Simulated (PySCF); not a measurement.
Consider C4H5Cl2FGe (SMILES CC#C[C@](F)(Cl)[GeH2][Cl]).

```xyz
13

C    -2.7190    0.9176    0.1027
C    -1.4757    0.1883    0.1079
C    -0.4346   -0.4113    0.1078
C     0.8052   -1.1266    0.0967
F     0.7985   -2.1027   -0.8757
Cl    1.0505   -1.9586    1.6746
Ge    2.4870   -0.0192   -0.1609
Cl    2.3450    1.6076    1.1456
H    -3.2050    0.8041   -0.8655
H    -3.3784    0.5305    0.8785
H    -2.5323    1.9751    0.2849
H     2.5853    0.4807   -1.5892
H     3.6690   -0.8851    0.1962
```

Geometry: GFN2-xTB.

Level of theory: PySCF 2.14.0, B3LYP/def2-SVPD, SCF density, gas phase.

**What can the converged electron density and electron localisation function tell about the bonding?**

C–C (1.20 Å): ρ at the midpoint is about 2.7 e/Å³; the ELF peaks at about 0.85 between the atoms; a multiple bond.
C–F (1.38 Å): the density is about 2.1 e/Å³ at the midpoint, with its minimum of 1.6 e/Å³ about 0.5 Å from C; the ELF peaks at about 0.85 between the atoms: a shared but strongly polarised pair.

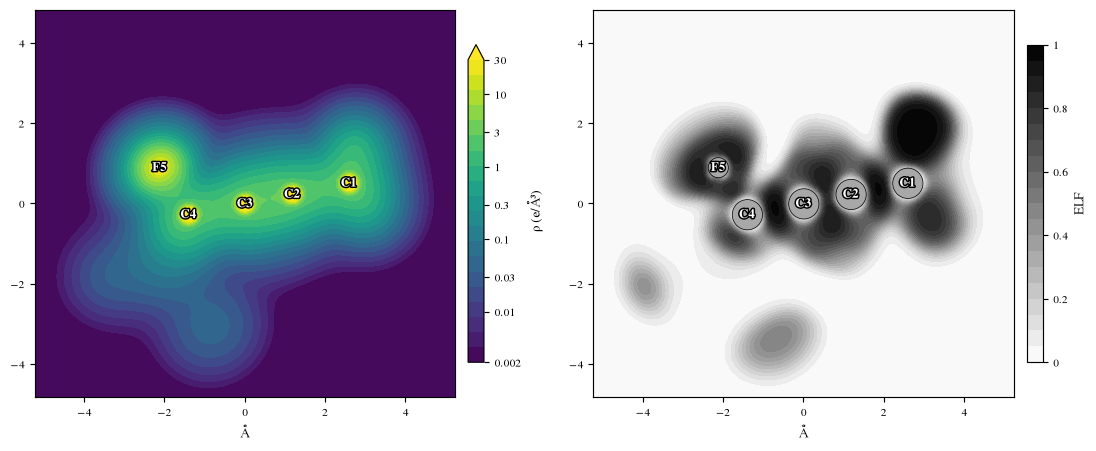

Computed electron density and electron localisation function on the plane of atoms C3, C4 and F5, in this order. Grey discs cover the atomic cores in the ELF map. 

Time and hardware: the TDDFT B3LYP/def2-SVPD run behind this (13 atoms in its input) took 2 min (wall time) on one thread of Arm Neoverse N1, with a peak memory of 0.97 GiB. The host was shared, so the time is rough.
